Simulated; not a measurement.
# Dielectric response of KCl (001) films, part 4 of 5

Wanted: ε of rocksalt KCl (001) by finite fields on slabs, and the band edges against the vacuum where run.

Plane-wave DFT, LDA, built-in PAW.

So far, gap on the k-mesh (eV): step 2 (relaxing the film, 6 atoms, units 3) 4.86; step 13 (single point, 10 atoms, units 5, field -0.1 V/Å) 4.48; step 15 (field on, atoms free, 10 atoms, units 5, field 0.05 V/Å) 4.79; step 16 (field on, atoms free, 10 atoms, units 5, field -0.05 V/Å) 4.79; step 18 (relaxing the film, 16 atoms, units 8) 4.86.

## (19) The series together

Times are for 4 threads of Arm Neoverse V1, shared host. The runs compared:

| no. | units | ionisation energy, upper face (eV) | electron affinity, upper face (eV) | time | memory (GiB) |
| --- | --- | --- | --- | --- | --- |
| 1 | 3 | 6.432 | 1.575 | 12 s | 0.67 |
| 2 | 5 | 6.448 | 1.587 | 28 s | 0.94 |
| 3 | 8 | 6.454 | 1.595 | 83 s | 1.5 |

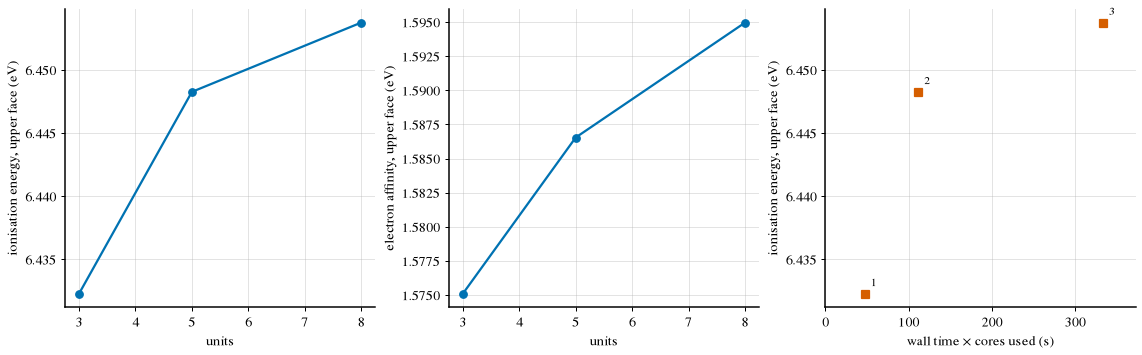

The series as plots; the last panel sets the first result against cost, with the runs numbered as in the table.

The valence density, planar mean (3) oscillates, so the rows of the table below give means over windows of 2.5 Å about each position, cut where the curve ends. Its maxima inside the range that stand out by 2 % of the span (Å: e/Å³): 9.2: 0.598, 12.1: 0.598, 15.1: 0.598. Its minima: 10.7: 0.0364, 13.6: 0.0364.

The runs together. Valence density, planar mean against z; means over each step:

| z (Å) | 3 (e/Å³) | 5 (e/Å³) | 8 (e/Å³) |
| --- | --- | --- | --- |
| 5.0 | 3.6e-5 | 2.5e-5 | 1.4e-5 |
| 7.5 | 0.0732 | 0.0516 | 0.0287 |
| 10.0 | 0.266 | 0.282 | 0.300 |
| 12.5 | 0.309 | 0.312 | 0.315 |
| 15.0 | 0.314 | 0.310 | 0.302 |
| 17.5 | 0.00801 | 0.271 | 0.245 |
| 20.0 | 4.6e-6 | 0.216 | 0.205 |
| 22.5 | 0 | 0.173 | 0.246 |

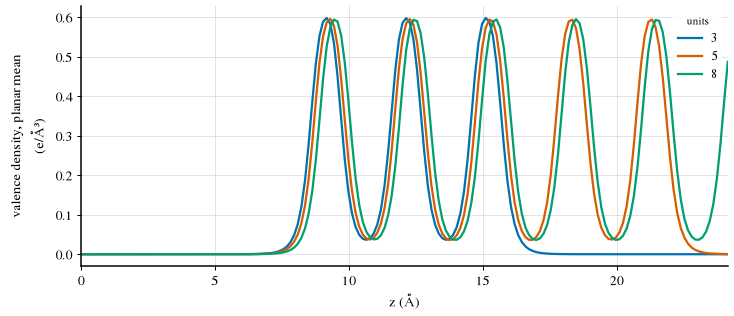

Valence density, planar mean against z.

## (20) Single point on the relaxed film, 16 atoms, units 8

The next thickness, treated alike, so that differences show the interior and the faces cancel.

File input.yaml:

```yaml
crystal:
  lattice:
    - [4.44770165, 0.0, 0.0]
    - [0.0, 4.44770165, 0.0]
    - [0.0, 0.0, 40.015]
  atoms:
    - { symbol: K, position: [0.5, 0.5, 0.237100616] }
    - { symbol: Cl, position: [0.0, 0.0, 0.236397393] }
    - { symbol: K, position: [0.0, 0.0, 0.3115461654] }
    - { symbol: Cl, position: [0.5, 0.5, 0.3116665501] }
    - { symbol: K, position: [0.5, 0.5, 0.3869881051] }
    - { symbol: Cl, position: [0.0, 0.0, 0.3869670357] }
    - { symbol: K, position: [0.0, 0.0, 0.4623043051] }
    - { symbol: Cl, position: [0.5, 0.5, 0.4623288127] }
    - { symbol: K, position: [0.5, 0.5, 0.5376957689] }
    - { symbol: Cl, position: [0.0, 0.0, 0.5376710881] }
    - { symbol: K, position: [0.0, 0.0, 0.6130119448] }
    - { symbol: Cl, position: [0.5, 0.5, 0.6130329113] }
    - { symbol: K, position: [0.5, 0.5, 0.6884538536] }
    - { symbol: Cl, position: [0.0, 0.0, 0.6883334449] }
    - { symbol: K, position: [0.0, 0.0, 0.7628993892] }
    - { symbol: Cl, position: [0.5, 0.5, 0.7636026161] }
kpoints:
  mp_grid: { grid: [6, 6, 1] }
hamiltonian:
  xc: lda
scf:
  occupations: { method: fixed }
  convergence: { dr2_threshold: 1.0e-09 }
efield:
  axis: 3
  dipole_correction: true
  ramp_position: 0.97
  ramp_width: 0.06
output:
  eigenvalues: true
  dos: { projected: true, e_range: [-7, 7] }
  write_potential: true
  write_density: true
  volumetric_format: npy
checkpoint:
  write: end8.run
  compress: false
  write_wavefunctions: false
```

The run is started by

```sh
> dft run input.yaml --threads 4 --pin off --max-ram 12288MiB --backend cpu --events-out ev --progress --plain --runs-dir out
```

Numbers of over 12 decimals in the logs are rounded to 6 here.

Log:

```text
[...]
Crystal: 16 atoms, lattice volume = 791.579 Å³
Basis set: ecut = 420 eV, 15605 PW (Γ)
Bands: 80, of which v1, the nominal top of the filled ones, is band 64 counted from 1 (63 counted from 0)
Symmetry: 8 space group operations
k-points: 10 of 36
[...]
k-point 1: bands = [... 60 lower, -2.1033, -2.0636, -2.0629, -2.0567, 3.2939, 3.3649, 3.6203, 3.9698, ... 12 higher]
  k-point 2: bands = [... 60 lower, -2.1845, -2.1844, -2.1536, -2.1417, 4.1859, 4.1934, 4.4860, 4.6959, ... 12 higher]
  k-point 9: bands = [... 60 lower, -2.2657, -2.2657, -2.1020, -2.1019, 4.2041, 4.2041, 4.4685, 4.4685, ... 12 higher]
[key lines of the parts left out:]
SCF converged after 8 iterations
Free energy (F): -20353.657977 eV
Fermi energy:    -1.998924 eV
Dipole field:    D = 0.000002 V/Å  (p = 0.000008 e·Å, saw-weighted, corrected)
Work function:   Φ+ = 6.4538 eV   Φ− = 6.4538 eV
```

It took 23 s on 4 threads of Arm Neoverse V1, shared host; peak memory 1.7 GiB.

The electron's electrostatic potential energy less the highest filled level oscillates, so the rows of the table below give means over windows of 2.96 Å about each position, cut where the curve ends. Its maxima inside the range that stand out by 2 % of the span (Å: eV): 12.4: 1.72, 15.4: 1.72, 18.5: 1.72, 21.5: 1.72, 24.6: 1.72, 27.6: 1.72. Its minima: 11.0: 1.19, 13.9: 1.27, 17.0: 1.26, 20.0: 1.27, 23.0: 1.26, 26.1: 1.27, 29.0: 1.19.

Running mean over 3.145 Å of the planar mean; the ramp of the sawtooth is left out. Table of electron's electrostatic potential energy less the highest filled level by z; means over each step:

| z (Å) | electron's electrostatic potential energy less the highest filled level (eV) |
| --- | --- |
| 4.89 | 6.45 |
| 7.85 | 4.14 |
| 10.81 | 1.50 |
| 13.77 | 1.54 |
| 16.73 | 1.53 |
| 19.69 | 1.54 |
| 22.65 | 1.53 |
| 25.61 | 1.54 |
| 28.57 | 1.50 |
| 31.53 | 3.14 |
| 34.49 | 6.43 |

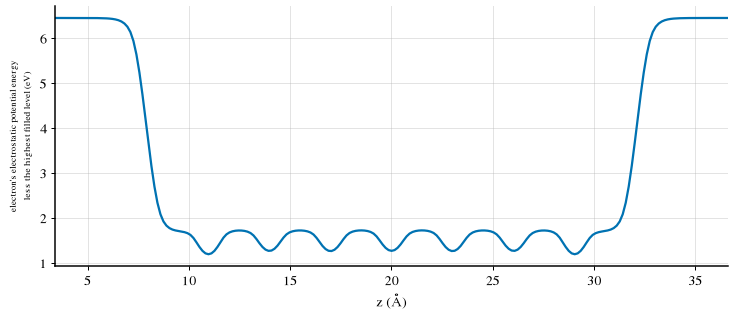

Electron's electrostatic potential energy less the highest filled level against z.

The gap is 4.86 eV, with the valence edge 6.45 eV and the conduction edge 1.59 eV under the upper vacuum level.

## (21) Single point, 16 atoms, units 8, field 0.1 V/Å

Changes to input.yaml since step 20:

```diff
@@ -28,3 +28,3 @@
   occupations: { method: fixed }
-  convergence: { dr2_threshold: 1.0e-09 }
+  convergence: { dr2_threshold: 1.0e-10 }
 efield:
@@ -34,5 +34,4 @@
   ramp_width: 0.06
+  amplitude: 0.1
 output:
-  eigenvalues: true
-  dos: { projected: true, e_range: [-7, 7] }
   write_potential: true
@@ -40,5 +39 @@
   volumetric_format: npy
-checkpoint:
-  write: end8.run
-  compress: false
-  write_wavefunctions: false
```

Log:

```text
[...]
Crystal: 16 atoms, lattice volume = 791.579 Å³
Basis set: ecut = 420 eV, 15605 PW (Γ)
Bands: 80, of which v1, the nominal top of the filled ones, is band 64 counted from 1 (63 counted from 0)
Symmetry: 8 space group operations
k-points: 10 of 36
[...]
k-point 0: bands = [... 60 lower, -1.8855, -1.7512, -1.5841, -1.5841, 2.5280, 3.0239, 3.3326, 3.6307, ... 12 higher]
  k-point 1: bands = [... 60 lower, -1.9469, -1.7921, -1.7259, -1.6440, 2.8865, 3.4347, 3.7206, 3.9597, ... 12 higher]
  k-point 2: bands = [... 60 lower, -2.0657, -2.0086, -1.7592, -1.7500, 3.6528, 4.3539, 4.5950, 4.7070, ... 12 higher]
  k-point 9: bands = [... 60 lower, -2.1377, -1.9076, -1.9076, -1.6888, 4.0718, 4.0718, 4.4810, 4.4810, ... 12 higher]
[key lines of the parts left out:]
SCF converged after 11 iterations
Free energy (F): -20353.665898 eV
Fermi energy:    -1.584079 eV
Dipole field:    D = 0.036217 V/Å  (p = 0.158432 e·Å, saw-weighted, corrected)
```

It took 25 s on 4 threads; peak memory 1.7 GiB; 100 s of CPU time.

The dipole is 0.158 e·Å, and the gap on the mesh 4.112 eV.

## (22) Single point, 16 atoms, units 8, field -0.1 V/Å

Changes to input.yaml since step 21:

```diff
@@ -34,3 +34,3 @@
   ramp_width: 0.06
-  amplitude: 0.1
+  amplitude: -0.1
 output:
```

Log:

```text
[...]
Crystal: 16 atoms, lattice volume = 791.579 Å³
Basis set: ecut = 420 eV, 15605 PW (Γ)
Bands: 80, of which v1, the nominal top of the filled ones, is band 64 counted from 1 (63 counted from 0)
Symmetry: 8 space group operations
k-points: 10 of 36
[...]
k-point 0: bands = [... 60 lower, -1.8854, -1.7511, -1.5840, -1.5840, 2.5280, 3.0239, 3.3326, 3.6307, ... 12 higher]
  k-point 1: bands = [... 60 lower, -1.9469, -1.7920, -1.7259, -1.6439, 2.8865, 3.4347, 3.7206, 3.9597, ... 12 higher]
  k-point 2: bands = [... 60 lower, -2.0657, -2.0085, -1.7592, -1.7500, 3.6528, 4.3539, 4.5950, 4.7070, ... 12 higher]
  k-point 9: bands = [... 60 lower, -2.1376, -1.9075, -1.9075, -1.6887, 4.0718, 4.0718, 4.4810, 4.4810, ... 12 higher]
[key lines of the parts left out:]
SCF converged after 11 iterations
Free energy (F): -20353.665897 eV
Fermi energy:    -1.584031 eV
Dipole field:    D = -0.036214 V/Å  (p = -0.158419 e·Å, saw-weighted, corrected)
```

Elapsed: 26 s, on 4 threads; peak memory 1.7 GiB.

The dipole is -0.158 e·Å, and the gap on the mesh 4.112 eV.

## (23) Response with the atoms held, 16 atoms, units 8

This step: plane-wave DFT, LDA, built-in PAW; response to a field along the normal, atoms held.

Local field over the applied field, running mean. From the potentials at -0.1 and 0.1 V/Å; running mean over 3.145 Å, taken twice. The local field over applied field by z:

| z (Å) | local field over applied field |
| --- | --- |
| 6 | 0.953 |
| 8 | 0.676 |
| 10 | 0.423 |
| 12 | 0.402 |
| 14 | 0.408 |
| 16 | 0.407 |
| 18 | 0.407 |
| 20 | 0.408 |
| 22 | 0.407 |
| 24 | 0.407 |
| 26 | 0.408 |
| 28 | 0.402 |
| 30 | 0.422 |
| 32 | 0.673 |
| 34 | 0.952 |

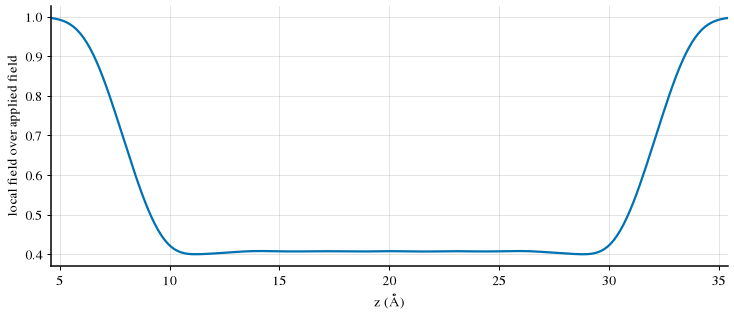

Local field over applied field against z.

The induced dipole is that of a conductor 14.49 Å thick.

## (24) Relaxing in the field, 16 atoms, units 8, field 0.05 V/Å

This step: plane-wave DFT, LDA, built-in PAW.

The same pair of relaxations in the field for this thickness.

Changes to input.yaml since step 22:

```diff
@@ -34,3 +34,6 @@
   ramp_width: 0.06
-  amplitude: -0.1
+  amplitude: 0.05
+relax:
+  f_tol: 0.0006
+  max_steps: 70
 output:
```

Log:

```text
[...]
Crystal: 16 atoms, lattice volume = 791.579 Å³
Basis set: ecut = 420 eV, 15605 PW (Γ)
Bands: 80, of which v1, the nominal top of the filled ones, is band 64 counted from 1 (63 counted from 0)
Symmetry: 8 space group operations
k-points: 10 of 36
[...]
- { symbol: Cl, position: [0.500000, 0.500000, 0.462261] }
    - { symbol: K, position: [0.500000, 0.500000, 0.537756] }
    - { symbol: Cl, position: [0, 0.0, 0.537588] }
    - { symbol: K, position: [0, 0.0, 0.613076] }
    - { symbol: Cl, position: [0.500000, 0.500000, 0.612937] }
    - { symbol: K, position: [0.500000, 0.500000, 0.688511] }
    - { symbol: Cl, position: [0, 0.0, 0.688274] }
    - { symbol: K, position: [0, 0.0, 0.763031] }
    - { symbol: Cl, position: [0.500000, 0.500000, 0.763442] }
[key lines of the parts left out:]
SCF converged after 6 iterations
Free energy (F): -20353.660626 eV
Fermi energy:    -1.888544 eV
Dipole field:    D = 0.024200 V/Å  (p = 0.105864 e·Å, saw-weighted, corrected)
```

Wall time 48 s (4 threads); peak memory 1.5 GiB.

The relaxation took 3 steps and lowered the energy by 6.7e-4 eV; the largest force on the free atoms ends at 5.2e-4 eV/Å.

The dipole is 0.106 e·Å, and the gap on the mesh 4.694 eV.

## (25) Field on, atoms free, 16 atoms, units 8, field -0.05 V/Å

The opposite sign, again from the field-free geometry; the difference of the two cancels what relaxes without a field.

Changes to input.yaml since step 24:

```diff
@@ -34,3 +34,3 @@
   ramp_width: 0.06
-  amplitude: 0.05
+  amplitude: -0.05
 relax:
```

Log:

```text
[...]
Crystal: 16 atoms, lattice volume = 791.579 Å³
Basis set: ecut = 420 eV, 15605 PW (Γ)
Bands: 80, of which v1, the nominal top of the filled ones, is band 64 counted from 1 (63 counted from 0)
Symmetry: 8 space group operations
k-points: 10 of 36
[...]
- { symbol: Cl, position: [0.500000, 0.500000, 0.462412] }
    - { symbol: K, position: [0.500000, 0.500000, 0.537600] }
    - { symbol: Cl, position: [0, 0.0, 0.537739] }
    - { symbol: K, position: [0, 0.0, 0.612900] }
    - { symbol: Cl, position: [0.500000, 0.500000, 0.613111] }
    - { symbol: K, position: [0.500000, 0.500000, 0.688404] }
    - { symbol: Cl, position: [0, 0.0, 0.688368] }
    - { symbol: K, position: [0, 0.0, 0.762747] }
    - { symbol: Cl, position: [0.500000, 0.500000, 0.763747] }
[key lines of the parts left out:]
SCF converged after 6 iterations
Free energy (F): -20353.660626 eV
Fermi energy:    -1.888542 eV
Dipole field:    D = -0.024200 V/Å  (p = -0.105863 e·Å, saw-weighted, corrected)
```

Elapsed: 48 s, on 4 threads; peak memory 1.5 GiB; 3.1 min of CPU time.

The relaxation took 3 steps and lowered the energy by 6.7e-4 eV; the largest force on the free atoms ends at 5.2e-4 eV/Å.

The dipole is -0.106 e·Å, and the gap on the mesh 4.694 eV.

## (26) Response with the atoms relaxed, 16 atoms, units 8

This step: plane-wave DFT, LDA, built-in PAW; response to a field along the normal, atoms relaxed.

Local field over the applied field, running mean. From the potentials at -0.05 and 0.05 V/Å; running mean over 3.145 Å, taken twice. Table of local field over applied field by z:

| z (Å) | local field over applied field |
| --- | --- |
| 5.0 | 0.989 |
| 7.5 | 0.642 |
| 10.0 | 0.172 |
| 12.5 | 0.235 |
| 15.0 | 0.235 |
| 17.5 | 0.227 |
| 20.0 | 0.236 |
| 22.5 | 0.227 |
| 25.0 | 0.235 |
| 27.5 | 0.235 |
| 30.0 | 0.171 |
| 32.5 | 0.638 |
| 35.0 | 0.989 |

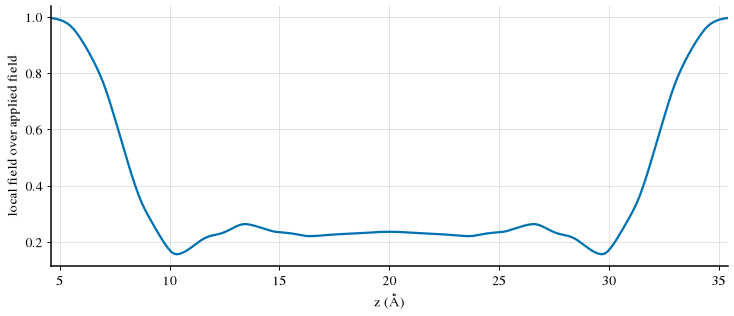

Local field over applied field, plotted against z.

The induced dipole is that of a conductor 19.37 Å thick.

## (27) Electronic ε from the series

This step: plane-wave DFT, LDA, built-in PAW; permittivity from the thickness series, atoms held.

Each added layer adds t(1 − 1/ε) to the dipole term, so the slope against thickness gives ε without a choice of where the film ends.

Numbers from this step:

| Property | Result |
| --- | --- |
| slope | 0.5925 |
| intercept of the fit | 1.992 Å |
| ε of the interior | 2.454 |

Equivalent conductor thickness against distance between the outer atoms:

| distance between the outer atoms (Å) | equivalent conductor thickness (Å) |
| --- | --- |
| 6.02 | 5.56 |
| 12.05 | 9.13 |
| 21.10 | 14.5 |

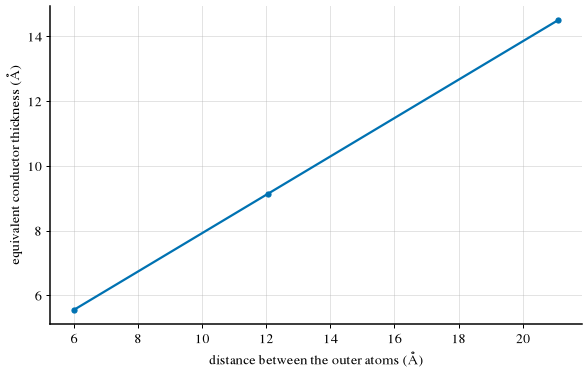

Equivalent conductor thickness against distance between the outer atoms.

By hand, from the thinnest and the thickest film: slope = (14.492 − 5.559) / (21.096 − 6.021) = 0.593, so ε = 1/(1 − 0.593) = 2.45.

## (28) Static ε from the series

This step: plane-wave DFT, LDA, built-in PAW; permittivity from the thickness series, atoms relaxed.

The same fit for the relaxed films. The nearer its slope lies to 1, the more ε hangs on small errors.

This step gave:

```yaml
slope: 0.7616
intercept_of_the_fit: 3.288 Å
eps_of_the_interior: 4.195
```

The equivalent conductor thickness by distance between the outer atoms:

| distance between the outer atoms (Å) | equivalent conductor thickness (Å) |
| --- | --- |
| 6.02 | 7.89 |
| 12.05 | 12.4 |
| 21.09 | 19.4 |

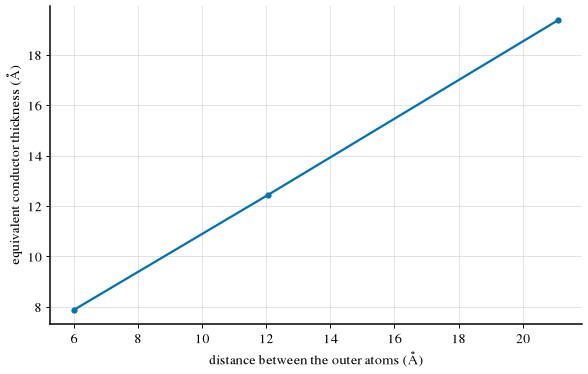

Equivalent conductor thickness, plotted against distance between the outer atoms.

By hand, from the thinnest and the thickest film: slope = (19.367 − 7.892) / (21.095 − 6.021) = 0.761, so ε = 1/(1 − 0.761) = 4.19. One nm of such a film has the capacitance of 3.9/4.19 = 0.93 nm of SiO₂ (its equivalent oxide thickness).

(Part 4 of 5 ends here.)

[Logs are printed without paths, hosts, clocks, repeated set-up lines and the standing remarks that a program may print on its own settings, such as how far it seeks lower states.]

[Hosts, paths, dates, database ids (printed as entryN), source tags and the programs' standing remarks are cut or masked in the printed files.]

[Maps of the electrostatic potential energy from the program leave out the sawtooth potential of an applied field or a dipole correction, so their vacuum need not be flat; planar profiles and work functions include it.]
